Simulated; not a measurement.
# Run report: GdTl₃, single-point calculation

The run: single-point calculation of GdTl₃ (Pm-3m, 4 atoms in the cell). Method and program: DFT PBE+U, scalar-relativistic, plane waves, PAW, Ueff = 6 eV on Gd f, spin-polarised.

It belongs to a series of runs on one base structure; here: coarse mesh, to find the state of the open shells. Figures and captions count atoms from 1; the log counts them from 0 in places.

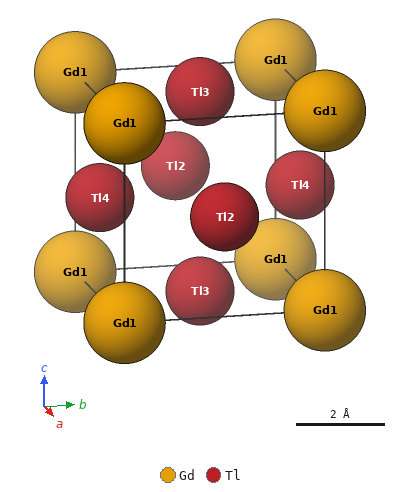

The input geometry (spheres-only view of the cell of the calculation, seen slightly off an axis; atoms are numbered from 1 in the order of the input).

**Input**
```yaml
crystal:
  lattice:
    - [4.6899983482, 0.0, 0.0]
    - [0.0, 4.6899983482, 0.0]
    - [0.0, 0.0, 4.6899983482]
  atoms:
    - { symbol: Gd, position: [0.0, 0.0, 0.0], spin: 7.0 }
    - { symbol: Tl, position: [0.0, 0.5, 0.5] }
    - { symbol: Tl, position: [0.5, 0.5, 0.0] }
    - { symbol: Tl, position: [0.5, 0.0, 0.5] }
basis:
  ecutwfc: 420
  ecutrho_ratio: 4
kpoints:
  mp_grid: { grid: [3, 3, 3] }
hamiltonian:
  xc: pbe
  hubbard: { sites: [{ species: Gd, l: f, u_eff: 6.0 }] }
scf:
  occupations: { method: gaussian, width: 0.05 }
output:
  forces: true
  stress: true
  eigenvalues: true
  populations: true
  hubbard: { sites: [{ species: Gd, l: f }] }
magnetization:
  spin_polarized: true
```

Command:
```bash
dft run input.yaml --threads 4 --pin off --max-ram 6144MiB --backend cpu --events-out ev --progress --plain --runs-dir out
```

**Output**
```
Gd: projections on atomic orbitals take those of the free atom [Kr 4d10] 4f7 5s2 5p6 5d1 6s2, of charge +0.00 (hamiltonian.pseudopotentials.projection_atoms); the dataset's partial waves leave at most 2.5e-4 of an orbital's norm unspanned inside its sphere
Tl: projections on atomic orbitals take those of the free atom [Xe 4f14] 5d10 6s2 6p1, of charge +0.00 (hamiltonian.pseudopotentials.projection_atoms); the dataset's partial waves leave at most 3.0e-5 of an orbital's norm unspanned inside its sphere
Engine: dft, aarch64-unknown-linux-gnu
Pseudopotentials: kind: paw
Pseudopotential: Gd, paw, valence charge 18, recommended cutoff 420 eV (normal), Gd.paw
Pseudopotential: Tl, paw, valence charge 13, recommended cutoff 420 eV (normal), Tl.paw
Functional definition: PBE
  parameter kappa = 0.804
  parameter beta = 0.06672455060314922
  exchange = pbe_x(kappa = kappa, mu = beta*pi^2/3)
  correlation = pbe_c(beta = beta)
Crystal: 4 atoms, lattice volume = 103.162 Å³
Basis set: ecut = 420 eV, 2007 PW (Γ), exchange–correlation on 64×64×64 points (8 copies of the dense FFT grid, shifted against one another)
Bands: 39, of which v1, the nominal top of the filled ones, is band 29 counted from 1 (28 counted from 0)
Symmetry: 48 space group operations
Space group: Pm-3m (ITA 221), of the structure as read, at distance tolerance 4.7e-5 Å
Magnetic group: BNS 221.92 (UNI 1594), of the structure as read, at distance tolerance 4.7e-5 Å
k-points: 4 of 27
Non-local potential: Gd, projectors of the file, l = 0: 3, l = 1: 2, l = 2: 2, l = 3: 3
Non-local potential: Tl, projectors of the file, l = 0: 2, l = 1: 2, l = 2: 2, l = 3: 1
PAW form: soft (Blöchl's): semilocal exchange-correlation on the pseudo side does not see the compensation charge
PAW one-centre angular grid: Gd, 590 points (default); XC on 64 Gauss nodes
PAW one-centre angular grid: Tl, 590 points (default); XC on 64 Gauss nodes
Initial density: superposition of atomic densities (chi_scale 0.1, normalization cell)
Starting moments: Σ|m| = 7 μB on 1 of 4 sites
Initial wavefunctions: pseudopotential atomic-orbital guess
Functional: x = pbe(κ = 0.804, μ = 0.2195149727645171), c = pbe(β = 0.06672455060314922)
iter 1 solved again at ethr=1.94e-3 eV; its pass at ethr=3.10e-3 eV (dr2=1.11e0 eV) is discarded
SCF iter   1: F=—  HF=-43664.537237 eV  |F-HF|=—  |Δ(HF+E_count)|=         —  Δρ=3.15e-2 (↑1.27e-2 ↓3.15e-2)  dr2=1.11e0  dr2_m=2.98e-1  M=7.448 μB ∫|m|=7.448 μB  β_m=0.30  ethr=1.94e-3  ⟨swp⟩=1.0  Hψ=1531  notcnv=0
Mixer restart at iter 1: flushing history
preconditioner: auto → Resta (q_TF=auto, 2.471 Å⁻¹)  ε∞=5.7  [insulator: Δε(μ)=0.057 eV  Ē_g=12.519 eV  σ=0.050 eV  W_gap=0.57  n_scr=26 (ndim 8)  ℏωp=27.1 eV  f_vac=0.000  D(μ)=8.65/eV (n_scr^D=92)  ε∞_Penn≈5.7]
spin=Collinear: Resta preconditioning applied to the charge; magnetization (m = ρ↑ − ρ↓) channel mixes plain (no charge-response kernel on spin).
SCF iter   2: F=—  HF=-43664.733010 eV  |F-HF|=—  |Δ(HF+E_count)|=   1.96e-1  Δρ=2.49e-2 (↑1.01e-2 ↓2.49e-2)  dr2=5.60e-1  dr2_m=2.13e-1  M=7.582 μB ∫|m|=7.582 μB  β_m=0.59  ethr=1.94e-3  ⟨swp⟩=2.5  Hψ=453  notcnv=0
SCF iter   3: F=—  HF=-43665.290214 eV  |F-HF|=—  |Δ(HF+E_count)|=   5.57e-1  Δρ=2.60e-3 (↑2.13e-3 ↓2.60e-3)  dr2=1.66e-2  dr2_m=5.03e-4  M=7.741 μB ∫|m|=7.741 μB  β_m=0.61  ethr=9.83e-4  ⟨swp⟩=2.6  Hψ=745  notcnv=0  defer=6
SCF iter   4: F=—  HF=-43665.287001 eV  |F-HF|=—  |Δ(HF+E_count)|=   3.21e-3  Δρ=9.47e-4 (↑9.47e-4 ↓7.99e-4)  dr2=2.49e-3  dr2_m=7.94e-5  M=7.741 μB ∫|m|=7.741 μB  β_m=0.73  ethr=2.91e-5  ⟨swp⟩=2.4  Hψ=658  notcnv=0  defer=8
SCF iter   5: F=—  HF=-43665.288677 eV  |F-HF|=—  |Δ(HF+E_count)|=   1.68e-3  Δρ=3.62e-4 (↑3.62e-4 ↓3.06e-4)  dr2=4.78e-4  dr2_m=6.77e-6  M=7.741 μB ∫|m|=7.741 μB  β_m=0.78  ethr=4.37e-6  ⟨swp⟩=2.0  Hψ=589  notcnv=0  defer=7
SCF iter   6: F=—  HF=-43665.288621 eV  |F-HF|=—  |Δ(HF+E_count)|=   5.56e-5  Δρ=1.31e-4 (↑1.31e-4 ↓7.19e-5)  dr2=2.69e-5  dr2_m=3.12e-6  M=7.741 μB ∫|m|=7.741 μB  β_m=0.89  ethr=8.39e-7  ⟨swp⟩=2.0  Hψ=579  notcnv=0  defer=8
SCF iter   7: F=—  HF=-43665.288627 eV  |F-HF|=—  |Δ(HF+E_count)|=   5.92e-6  Δρ=2.57e-5 (↑1.41e-5 ↓2.57e-5)  dr2=1.43e-6  dr2_m=1.66e-7  M=7.741 μB ∫|m|=7.741 μB  β_m=0.94  ethr=4.72e-8  ⟨swp⟩=2.2  Hψ=540  notcnv=0  defer=8
SCF iter   8: F=—  HF=-43665.288628 eV  |F-HF|=—  |Δ(HF+E_count)|=   5.14e-7  Δρ=8.51e-6 (↑4.12e-6 ↓8.51e-6)  dr2=1.71e-7  dr2_m=1.24e-8  M=7.741 μB ∫|m|=7.741 μB  β_m=0.97  ethr=2.51e-9  ⟨swp⟩=2.0  Hψ=541  notcnv=0  defer=8
SCF iter   9: F=-43665.288628 eV  HF=-43665.288628 eV  |F-HF|=6.18e-10  |Δ(HF+E_count)|=   5.48e-8  Δρ=1.55e-6 (↑1.09e-6 ↓1.55e-6)  dr2=6.08e-9  dr2_m=7.44e-10  M=7.741 μB ∫|m|=7.741 μB  ethr=1.75e-10  ⟨swp⟩=6.2  Hψ=1403  notcnv=0
SCF 1 converged in 9 iterations: F = -43665.288628 eV  dr2 = 6.08e-9
  greatest PAW one-centre occupation: 0.998 electrons in one spin orbital (limit 2), on the Gd atom at site 0 (counted from 0), in its partial waves of l = 0
SCF converged after 9 iterations
Magnetization: 7.7407 μB (32.3704 up, 24.6296 down)
Absolute magnetization: 7.7415 μB (∫|ρ↑−ρ↓|, with the PAW one-centre terms)
Spin contamination: 0.0164 ħ² per cell (⟨S²⟩ above its minimum at these occupations)
Per-site moments (μB) at R_I (Å): [(7.271410173094447, 1.3679859747534446), (0.05725259697901775, 1.3679859747534446), (0.05725259697901813, 1.3679859747534446), (0.05725259697901867, 1.3679859747534446)]
Free energy (F): -43665.288628 eV
Harris-Foulkes:  -43665.288628 eV  (|F-HF|=6.18e-10)
Internal energy: -43665.284640 eV  (E = F + TS)
E sigma→0 (E₀):  -43665.286634 eV
Entropy (-TS):   -0.003987 eV (-0.997 meV/atom)
Fermi energy:    12.932725 eV
--- Per-component energies (eV) ---
  E_band       = 73.273237
  E_kinetic    = 1412.872044
  E_local      = -4374.527494  (includes V_loc(G=0)·N_el)
  E_nonlocal   = 1234.773777
  E_hartree    = 1714.655019
  E_xc         = -927.993933
  E_vxc        = -683.514724  (∫ρ·V_xc dr)
  E_hubbard    = 0.050390  (on-site DFT+U / exact-exchange correction)
  E_vhub       = -20.932052  (the Hubbard potential's part of the band-sum identity)
  E_paw        = -36943.253764  (= ΣΔE_a)
  E_vpaw       = -924.709209  (= ΣTr[D̂ρ^β])
  E_aug_tail   = 0.000101  (compensation charges beyond the density's cutoff)
  E_ewald      = -5781.860781
  E_smearing   = -0.003987  (= −TS)
  E_closure    = -0.000000  (closes the sum)
  Σ components = -43665.288628   (vs F -43665.288628, Δ=0.00e0)
--- Forces (eV/Å), atoms counted from 1 ---
  atom   1  Gd    -0.00000000     0.00000000     0.00000000
  atom   2  Tl     0.00000000     0.00000000     0.00000000
  atom   3  Tl     0.00000000    -0.00000000    -0.00000000
  atom   4  Tl     0.00000000    -0.00000000     0.00000000
  max |Σ_I F_I| component: 3.75e-28 eV/Å
--- Stress (GPa, compression-positive) ---
        4.548447      -0.000000       0.000000
        0.000000       4.548447       0.000000
        0.000000       0.000000       4.548447
  P = ⅓ Tr σ = 4.5484 GPa (45.484 kbar)
--- Band table (eV; the first three rows and the last of 8) ---
  k-point 0 ↑: bands = ["-32.9023", "-10.2661", "-10.2661", "-10.2661", "1.1023", "1.1071", "1.1071", "1.1071", "1.2878", "1.2878", "1.6360", "1.6360", "1.6360", "1.8993", "1.8993", "2.0674", "2.1959", "2.1959", "2.1959", "3.0058", "4.3716", "4.3716", "4.3716", "4.3758", "4.3758", "4.3758", "4.3886", "9.1175", "9.1175", "11.7963", "11.7963", "11.7963", "14.9305", "14.9305", "14.9305", "15.4943", "15.4943", "16.3541", "17.1132"]
  k-point 1 ↑: bands = ["-32.9018", "-10.2956", "-10.2679", "-10.2679", "1.1627", "1.2773", "1.3255", "1.3255", "1.3616", "1.4703", "1.5756", "1.6582", "1.6582", "1.7495", "1.8850", "1.9077", "1.9077", "1.9431", "2.1961", "3.8955", "4.3708", "4.3785", "4.3785", "4.3812", "4.3888", "4.3888", "4.3936", "6.5752", "9.6023", "11.7368", "11.7368", "12.6441", "13.3619", "14.7521", "14.7521", "14.8840", "15.7530", "17.1871", "17.6121"]
  k-point 2 ↑: bands = ["-32.9014", "-10.2933", "-10.2894", "-10.2694", "1.2872", "1.3091", "1.4291", "1.4378", "1.4667", "1.5111", "1.5607", "1.6480", "1.6772", "1.7108", "1.7569", "1.8213", "1.8343", "1.9396", "1.9906", "4.3692", "4.3713", "4.3770", "4.3808", "4.3849", "4.3949", "4.3984", "4.7270", "7.1210", "7.4063", "10.8195", "12.2185", "12.8223", "12.9668", "14.5257", "15.2384", "15.6740", "15.7056", "16.3271", "18.2101"]
  k-point 3 ↓: bands = ["-29.7180", "-7.9364", "-7.9263", "-7.9263", "1.2539", "1.3642", "1.3642", "1.3651", "1.4972", "1.4972", "1.6039", "1.6258", "1.7198", "1.7198", "1.8091", "1.8091", "1.9425", "1.9425", "2.1300", "5.6441", "7.5319", "7.5319", "10.3052", "11.8096", "11.8096", "12.6428", "15.5822", "15.5822", "15.6171", "15.6804", "15.6804", "15.6853", "15.7169", "16.4358", "16.4358", "16.6984", "16.8957", "16.8957", "18.9814"]
Occupation matrices written to [file]
--- Löwdin populations: 4 sites ---
  site symbol       q [e]    m [muB]
     0     Gd     17.5469     7.5037
     1     Tl     13.1272     0.0764
     2     Tl     13.1272     0.0764
     3     Tl     13.1272     0.0764
  spilling = 0.001253 (of n_electrons = 57.000000)
--- Occupation matrices: 1 shell (run DFT+U table (all-electron-ortho-atomic); ε = 9.05e-4) ---
  Gd0 f_4F: site group Oh (m-3m)
  Gd0 f_4F up     Tr n = 6.9971  λ = 0.999 0.999 0.999 1.000 1.000 1.000 1.000  [7× z3 0.14 (T1u 0.43) T1u(0.43)]
  Gd0 f_4F dn     Tr n = 0.0139  λ = 0.002 0.002 0.002 0.002 0.002 0.002 0.003  [6× z3 0.17 (T1u 0.50) T1u(0.50) | xyz 1.00 (A2u 1.00) A2u(1.00)]
  Tr n, λ and their labels are of the run-group-symmetrised matrices; stabiliser: 48 of 96 elements of G0×{1,Θ} (closed), max defect 4.3e-15 at τ = 1.9e-4
```

**File populations.tsv**
```
# site	symbol	l	j	q_up	q_dn
# orbitals = lowdin
# n_electrons = 57.000000
# spilling = 0.001253
# projection_atom_Gd: [Kr 4d10] 4f7 5s2 5p6 5d1 6s2
# projection_atom_Tl: [Xe 4f14] 5d10 6s2 6p1
0	Gd	0_5S	-	0.967427	0.970166
0	Gd	0_6S	-	0.191929	0.149069
0	Gd	1_5P	-	2.983289	2.976630
0	Gd	2_5D	-	1.384572	0.909314
0	Gd	3_4F	-	6.998090	0.016430
1	Tl	0_6S	-	0.696556	0.668603
1	Tl	1_6P	-	0.932138	0.886720
1	Tl	2_5D	-	4.973127	4.970067
2	Tl	0_6S	-	0.696556	0.668603
2	Tl	1_6P	-	0.932138	0.886720
2	Tl	2_5D	-	4.973127	4.970067
3	Tl	0_6S	-	0.696556	0.668603
3	Tl	1_6P	-	0.932138	0.886720
3	Tl	2_5D	-	4.973127	4.970067
```

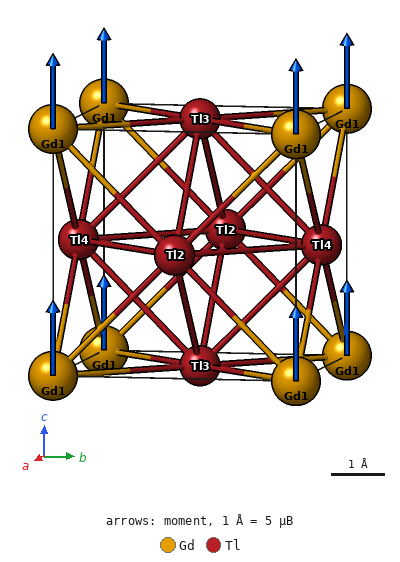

Magnetic moments of the sites as blue arrows (ball-and-stick view of the cell of the calculation, seen slightly off an axis; atoms are numbered from 1 in the order of the input); small moments hardly show. The run is collinear, so the axis drawn is arbitrary. Site moments: Gd1 (7.27 μB); all 3 Tl atoms (0.06 μB). They are counted near the atoms and needn't add up to the moment of the cell.

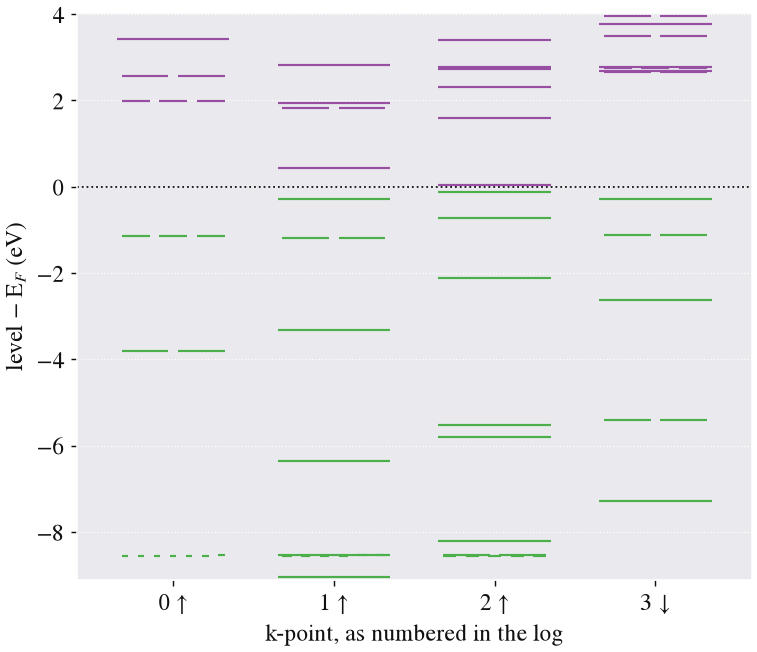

Kohn–Sham levels near the Fermi level (dotted) at the few k-points that the log prints; levels within 0.02 eV of each other stand side by side. The system is metallic on the full mesh.

**Key numbers**

```tsv
quantity	value
outcome	converged
space group (tolerance 0.01 Å)	Pm-3m (221)
electrons treated	57
free energy	−43665.2886 eV
Fermi energy	12.933 eV
gap on the k-point mesh	none (metallic)
net moment of the cell	7.74 μB
integrated absolute moment	7.74 μB
pressure	4.55 GPa
largest force (length of the vector)	under 0.001 eV/Å
hardware	4 threads of Arm Neoverse V1, 24 GiB of memory available, shared host
wall time	2.2 s (CPU time 5.7 s)
peak memory	0.41 GiB
```

DFT+U on an f shell has many self-consistent states, and spin–orbit coupling is left out here.
